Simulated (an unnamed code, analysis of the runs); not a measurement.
# Scatterers in a linear Ni chain, part 6 of 7

Which defect blocks the current most, and in which spin?

unnamed code; DFT PBE, plane waves, PAW; relaxation of a chain's period (the session's first sound run).

So far, conductance of the junction (G₀): step 5 (transmission between the leads, 15 atoms) 1.05; step 8 (transmission between the leads, 14 atoms) 0.900.

**9. Landauer integrals, 14 atoms**

This step: Landauer integrals over the computed T(E), interpolated linearly between its energies (analysis of the runs above).

This step gave:

```yaml
conductance_at_300_k_interpolated_from_t_e: 0.8949 G₀
thermopower_at_300_k: 3.006 μV/K
lorenz_number_over_l0: 1.015
spin_polarisation_of_the_transmission: -14.68 %
```

T(E) held rigid; rough near sharp steps of T(E). Table of conductance at 300 K by shift of the leads' level:

```csv
shift of the leads' level (eV),conductance at 300 K (G₀)
-1.6,2.17
-1.4,2.33
-1.2,2.55
-1.0,2.29
-0.8,0.976
-0.6,0.209
-0.4,0.359
-0.2,0.926
0.0,0.895
0.2,0.921
0.4,0.969
0.6,1.00
0.8,0.962
1.0,0.790
1.2,0.568
1.4,0.394
1.6,0.278
```

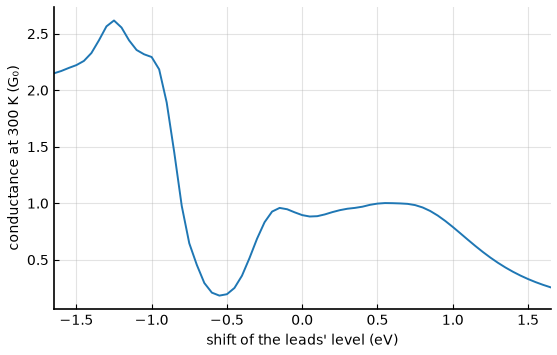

Conductance at 300 K, plotted against shift of the leads' level.

T(E) held rigid; rough near sharp steps of T(E). The thermopower at 300 K by shift of the leads' level:

```csv
shift of the leads' level (eV),thermopower at 300 K (μV/K)
-1.50,-2.01
-1.25,0.316
-1.00,4.05
-0.75,56.6
-0.50,-24.9
-0.25,-21.1
0.00,3.01
0.25,-2.33
0.50,-1.15
0.75,2.39
1.00,10.1
1.25,13.5
1.50,12.8
```

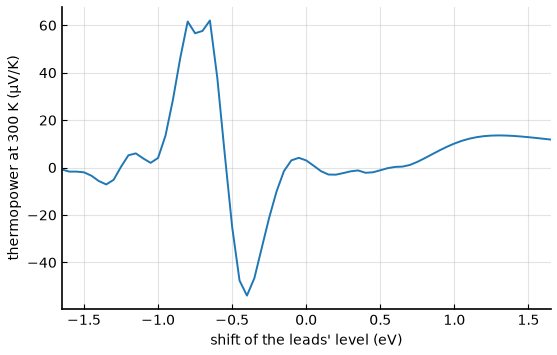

Thermopower at 300 K, plotted against shift of the leads' level.

The two levels move by half the bias each and T(E) is held rigid. The current from the zero-bias T(E) by bias:

```csv
bias (V),current from the zero-bias T(E) (μA)
0.000,0
0.100,6.95
0.200,14.0
0.300,21.1
0.400,28.3
0.500,35.4
0.600,42.0
0.700,48.0
0.800,53.4
0.900,58.4
1.000,63.1
1.100,67.7
1.200,72.3
1.300,77.1
1.400,82.4
1.500,88.4
1.600,95.2
1.700,104
1.800,114
1.900,125
2.000,137
```

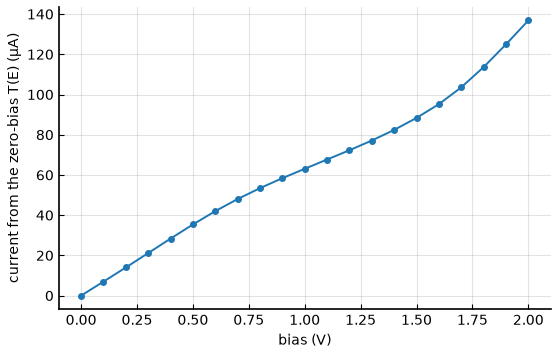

Current from the zero-bias T(E), plotted against bias.

The thermopower is 3.01 μV/K. The Lorenz ratio is 1.02, where the Wiedemann-Franz law gives 1. Moving the level by up to 0.1 eV either way gives -1.5 to 4.1 μV/K.

**10. Relaxing the junction, 15 atoms (run 2)**

This step: DFT PBE, plane waves, PAW; relaxation of a junction in a chain, ends held (unnamed code).

System of this step: linear Ni chain, N set into the chain. The cell holds 15 atoms: 14 Ni and 1 N. Cell: a = 7.500 Å, b = 7.500 Å, c = 31.916 Å, α = 90.0°, β = 90.0°, γ = 90.0°. Regions: held atoms, 7 atoms (7 Ni); free atoms, 8 atoms (7 Ni and 1 N). Vacuum lies along a and b. The structure's axis is c.

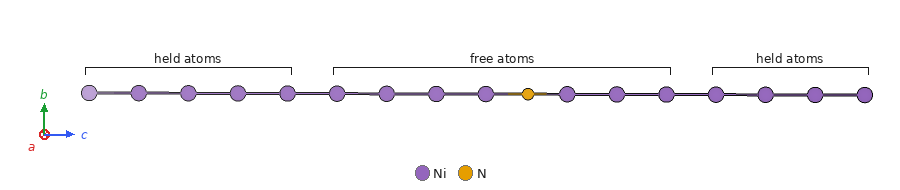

The cell of this step (nickel purple, nitrogen orange). Some periodic images of atoms are drawn too.

8 atoms at the defect are free to relax, while 7 stay where the perfect chain has them, so that the ends still repeat as a lead.

File input.yaml:

```yaml
crystal:
  lattice:
    - [7.5, 0.0, 0.0]
    - [0.0, 7.5, 0.0]
    - [0.0, 0.0, 31.9162085856]
  atoms:
    - { symbol: Ni, position: [0.5, 0.5, 0.0], spin: 1.11 }
    - { symbol: Ni, position: [0.5, 0.5, 0.0682985], spin: 1.11 }
    - { symbol: Ni, position: [0.5, 0.5, 0.136597001], spin: 1.11 }
    - { symbol: Ni, position: [0.5, 0.5, 0.204895501], spin: 1.11 }
    - { symbol: Ni, position: [0.5, 0.5, 0.273194002], spin: 1.11 }
    - { symbol: Ni, position: [0.5, 0.5, 0.341492502], spin: 1.11 }
    - { symbol: Ni, position: [0.5, 0.5, 0.409791002], spin: 1.11 }
    - { symbol: Ni, position: [0.5, 0.5, 0.478089503], spin: 1.11 }
    - { symbol: Ni, position: [0.5, 0.5, 0.590208998], spin: 1.11 }
    - { symbol: Ni, position: [0.5, 0.5, 0.658507498], spin: 1.11 }
    - { symbol: Ni, position: [0.5, 0.5, 0.726805998], spin: 1.11 }
    - { symbol: Ni, position: [0.5, 0.5, 0.795104499], spin: 1.11 }
    - { symbol: Ni, position: [0.5, 0.5, 0.863402999], spin: 1.11 }
    - { symbol: Ni, position: [0.5, 0.5, 0.9317015], spin: 1.11 }
    - { symbol: "N", position: [0.5, 0.5, 0.536132111], spin: 0.3 }
magnetization:
  spin_polarized: true
kpoints:
  mp_grid: { grid: [1, 1, 2] }
scf:
  occupations: { method: fermi_dirac, width: 0.05 }
hamiltonian:
  xc: pbe
relax:
  constraints: [{ sites: [0, 1, 2, 3, 11, 12, 13] }]
  f_tol: 0.03
  max_steps: 40
```

The run is started by

```
$ dft run input.yaml --threads 4 --pin off --max-ram 8192MiB --backend cpu --events-out ev --progress --plain --runs-dir out
```

Numbers of over 12 decimals in the logs are rounded to 6 here.

The program printed:

```text
[...]
Crystal: 15 atoms, lattice volume = 1795.287 Å³
Basis set: ecut = 420 eV, 35187 PW (Γ), exchange–correlation on 108×108×432 points (8 copies of the dense FFT grid, shifted against one another)
Bands: 164, of which v1, the nominal top of the filled ones, is band 129 counted from 1 (128 counted from 0)
Symmetry: 8 space group operations
[...]
k-points: 2
[...]
Starting moments: Σ|m| = 15.84 μB on 15 of 15 sites
[...]
SCF iter   1: F=—  HF=-82079.624969 eV  |F-HF|=—  |Δ(HF+E_count)|=         —  Δρ=2.67e-2 (↑2.67e-2 ↓1.52e-2)  dr2=2.32e1  dr2_m=1.30e0  M=17.001 μB ∫|m|=17.098 μB  β_m=0.30  ethr=3.10e-3  ⟨swp⟩=7.2  Hψ=2867  notcnv=0  defer=5
[...]
SCF iter  45: F=-82100.265936 eV  HF=-82100.265941 eV  |F-HF|=4.72e-6  |Δ(HF+E_count)|=   1.47e-7  Δρ=1.23e-5 (↑1.97e-6 ↓1.23e-5)  dr2=5.09e-6  dr2_m=6.91e-7  M=13.580 μB ∫|m|=15.491 μB  ethr=2.26e-9  ⟨swp⟩=2.0  Hψ=1806  notcnv=0
[...]
SCF 1 converged in 45 iterations: F = -82100.265936 eV  dr2 = 5.09e-6
[...]
relax step   1: F+E_penalty+E_count = -82100.26593618 eV  Δ(F+E_penalty+E_count) = +0.000e0 eV  max|allowed force component| = 2.958e0 eV/Å  Δτ_max = 0.0000 Å  (45 SCF iters, dr2 threshold 2.25e-5 eV, accepted)
[...]
SCF iter  10: F=-82100.551117 eV  HF=-82100.551145 eV  |F-HF|=2.85e-5  |Δ(HF+E_count)|=   4.20e-6  Δρ=3.56e-5 (↑9.84e-6 ↓3.56e-5)  dr2=3.03e-5  dr2_m=4.58e-6  M=13.528 μB ∫|m|=15.104 μB  ethr=1.02e-8  ⟨swp⟩=1.5  Hψ=1764  notcnv=0
the starting moments were not kept: 2 of 15 ended reversed and 13 kept their direction, counting a site from 0.1 μB. The largest reversed, site 14 (counted from 0, in the order of the report's site_moments_mub), started with +0.3 μB and closes at -2.1e-1 μB in its sphere.
SCF 2 converged in 10 iterations: F = -82100.551117 eV  dr2 = 3.03e-5
relax step   2: F+E_penalty+E_count = -82100.55111655 eV  Δ(F+E_penalty+E_count) = -2.852e-1 eV  max|allowed force component| = 2.582e0 eV/Å  Δτ_max = 0.0577 Å  (10 SCF iters, dr2 threshold 1.00e-4 eV, accepted)
[...]
SCF iter  11: F=-82100.150379 eV  HF=-82100.150407 eV  |F-HF|=2.71e-5  |Δ(HF+E_count)|=   4.72e-7  Δρ=3.46e-5 (↑1.16e-5 ↓3.46e-5)  dr2=2.93e-5  dr2_m=4.18e-6  M=13.218 μB ∫|m|=14.445 μB  ethr=8.18e-9  ⟨swp⟩=2.0  Hψ=1603  notcnv=0
SCF 3 converged in 11 iterations: F = -82100.150379 eV  dr2 = 2.93e-5
[...]
relax step   3: F+E_penalty+E_count = -82100.15037941 eV  Δ(F+E_penalty+E_count) = +4.007e-1 eV  max|allowed force component| = 9.130e0 eV/Å  Δτ_max = 0.1946 Å  (11 SCF iters, dr2 threshold 1.00e-4 eV, rejected (line search))
[...]
relax step   4: F+E_penalty+E_count = -82100.81348526 eV  Δ(F+E_penalty+E_count) = -2.624e-1 eV  max|allowed force component| = 6.542e-1 eV/Å  Δτ_max = 0.0973 Å  (16 SCF iters, accepted)
[...]
relax step   5: F+E_penalty+E_count = -82100.82574365 eV  Δ(F+E_penalty+E_count) = -1.226e-2 eV  max|allowed force component| = 2.996e-2 eV/Å  Δτ_max = 0.0276 Å  (8 SCF iters, dr2 threshold 2.75e-5 eV, accepted)
[...]
SCF iter   8: F=-82100.825765 eV  HF=-82100.825765 eV  |F-HF|=5.16e-8  |Δ(HF+E_count)|=  2.76e-10  Δρ=1.67e-6 (↑9.86e-8 ↓1.67e-6)  dr2=5.75e-8  dr2_m=1.24e-8  M=13.351 μB ∫|m|=14.397 μB  ethr=1.00e-12  ⟨swp⟩=1.0  Hψ=1511  notcnv=0
[...]
SCF 6 converged in 8 iterations: F = -82100.825765 eV  dr2 = 5.75e-8
relax step   6: F+E_penalty+E_count = -82100.82576478 eV  Δ(F+E_penalty+E_count) = -2.113e-5 eV  max|allowed force component| = 2.889e-2 eV/Å  Δτ_max = 0.0000 Å  (8 SCF iters, accepted)
SCF converged after 8 iterations
Magnetization: 13.3509 μB (135.1755 up, 121.8245 down)
Absolute magnetization: 14.4340 μB (∫|ρ↑−ρ↓|, with the PAW one-centre terms)
[...]
Per-site moments (μB) at R_I (Å): [(1.113883, 0.899180), (1.114403, 0.899180), (1.103962, 0.899180), (1.111355, 0.899180), (1.128246, 0.904332), (1.086553, 0.904332), (0.962779, 0.916327), (-0.016401, 0.673447), (-0.0070901, 0.673607), (0.960868, 0.915923), (1.084234, 0.904345), (1.126108, 0.899180), (1.111140, 0.899180), (1.102593, 0.899180), (-0.122940, 0.673447)]
Free energy (F): -82100.825765 eV
[...]
Internal energy: -82100.522185 eV  (E = F + TS)
E sigma→0 (E₀):  -82100.673975 eV
Entropy (-TS):   -0.303580 eV (-20.239 meV/atom)
Fermi energy:    -2.970189 eV
[...]
--- Forces (eV/Å), atoms counted from 1 ---
  atom   1  Ni     0.00000000     0.00000000     0.13450043
  atom   2  Ni     0.00000000     0.00000000    -0.12617522
  atom   3  Ni     0.00000000     0.00000000    -0.00030006
  atom   4  Ni     0.00000000     0.00000000     0.22801042
  atom   5  Ni     0.00000000     0.00000000     0.00892868
  atom   6  Ni    -0.00000000     0.00000000     0.00475965
  atom   7  Ni    -0.00000000     0.00000000    -0.00517704
  atom   8  Ni     0.00000000     0.00000000    -0.02888579
  atom   9  Ni     0.00000000     0.00000000     0.01055454
  atom  10  Ni     0.00000000     0.00000000     0.00116535
  atom  11  Ni    -0.00000000     0.00000000    -0.00264057
  atom  12  Ni    -0.00000000     0.00000000    -0.10506528
  atom  13  Ni     0.00000000     0.00000000    -0.12997246
  atom  14  Ni    -0.00000000     0.00000000     0.00103498
  atom  15  N     -0.00000000     0.00000000     0.00926070
  max |Σ_I F_I| component: 1.66e-6 eV/Å
--- Relaxed structure (6 steps of the walk, 5 accepted, 0 SCFs on fresh bases) ---
  F+E_penalty+E_count = -82100.82576478 eV   max|allowed force component| = 2.889e-2 eV/Å
  atoms:
    - { symbol: Ni, position: [0.5, 0.5, 0.0] }
    - { symbol: Ni, position: [0.5, 0.5, 0.068298] }
    - { symbol: Ni, position: [0.5, 0.5, 0.136597001] }
    - { symbol: Ni, position: [0.5, 0.5, 0.204896] }
    - { symbol: Ni, position: [0.5, 0.5, 0.273764] }
    - { symbol: Ni, position: [0.5, 0.5, 0.342454] }
    - { symbol: Ni, position: [0.5, 0.5, 0.412055] }
    - { symbol: Ni, position: [0.5, 0.5, 0.483349] }
    - { symbol: Ni, position: [0.5, 0.5, 0.585666] }
    - { symbol: Ni, position: [0.5, 0.5, 0.656843] }
    - { symbol: Ni, position: [0.5, 0.5, 0.726414] }
    - { symbol: Ni, position: [0.5, 0.5, 0.795104] }
    - { symbol: Ni, position: [0.5, 0.5, 0.863403] }
    - { symbol: Ni, position: [0.5, 0.5, 0.931701] }
    - { symbol: N, position: [0.5, 0.5, 0.534501] }
```

Run time: 4.1 min. Hardware: 4 threads of Arm Neoverse V1, shared host; peak memory 4.6 GiB; 16 min of CPU time.

Relaxation path:

```csv
step,energy less that of the first step (eV),largest force component (eV/Å)
1,0.0000,2.9578
2,-0.2852,2.5818
3,0.1156,9.1298
4,-0.5475,0.6542
5,-0.5598,0.0300
6,-0.5598,0.0289
```

Relaxation step 3 was tried and not accepted.

The run keeps the 8 symmetry operations that it works with, so distortions that break them were not tested.

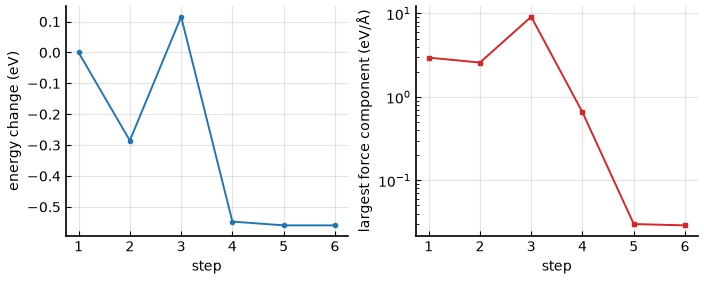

Energy and largest force along the relaxation.

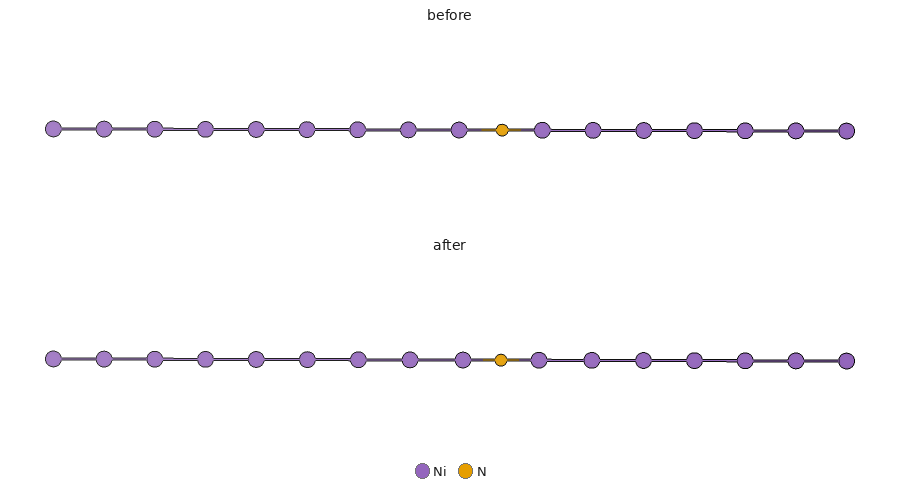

Before and after, at one scale.

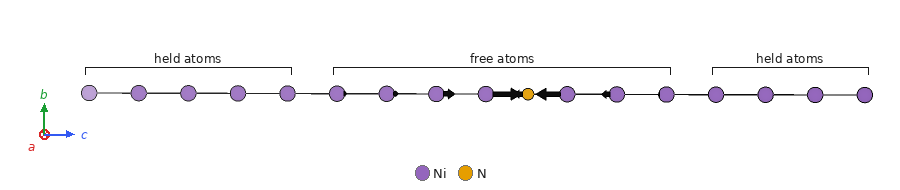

Displacements in the relaxation, exaggerated; the longest in the cell stands for 0.17 Å. Some periodic images of atoms are drawn too.

The atoms that moved most (Å):

```csv
atom,dx,dy,dz,length
Ni8,0.000,0.000,0.168,0.168
Ni9,0.000,0.000,-0.145,0.145
Ni7,0.000,0.000,0.072,0.072
Ni10,0.000,0.000,-0.053,0.053
N15,0.000,0.000,-0.052,0.052
Ni6,0.000,0.000,0.031,0.031
Ni5,0.000,0.000,0.018,0.018
Ni11,0.000,0.000,-0.013,0.013
```

This step gave:

```yaml
energy_at_zero_smearing: -82100.6740 eV
total_moment: 13.35 μB
absolute_moment: 14.43 μB
```

Site moment by atom:

```csv
atom,site moment (μB)
Ni1,1.11
Ni2,1.11
Ni3,1.10
Ni4,1.11
Ni5,1.13
Ni6,1.09
Ni7,0.96
Ni8,-0.02
Ni9,-0.01
Ni10,0.96
Ni11,1.08
Ni12,1.13
Ni13,1.11
Ni14,1.10
N15,-0.12
```

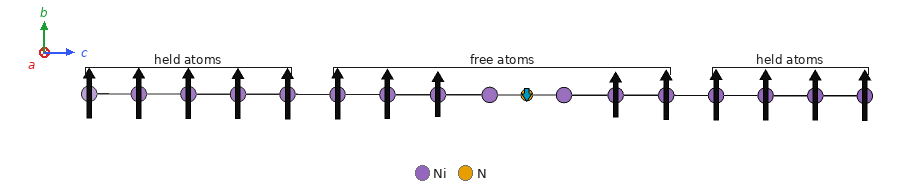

Site moment as arrows, the longest 1.13 μB. Up and down stand for the sign. Arrows give size and sign along the axis of quantisation, drawn up and down the page. Each arrow also spans its atom, so small moments look longer than they are. The two directions have two colours. Some periodic images of atoms are drawn too.

The largest force component on a free atom ends at 0.029 eV/Å, under the limit of 0.03. N ends nearest to Ni at 1.63 Å and Ni at 1.63 Å; its sphere holds -0.12 μB.

[end of part 6 of 7]

[Logs are printed without paths, hosts, clocks, repeated set-up lines and the standing remarks that a program may print on its own settings, such as how far it seeks lower states.]

[Hosts, paths, dates, database ids (printed as entryN), source tags and the programs' standing remarks are cut or masked in the printed files.]
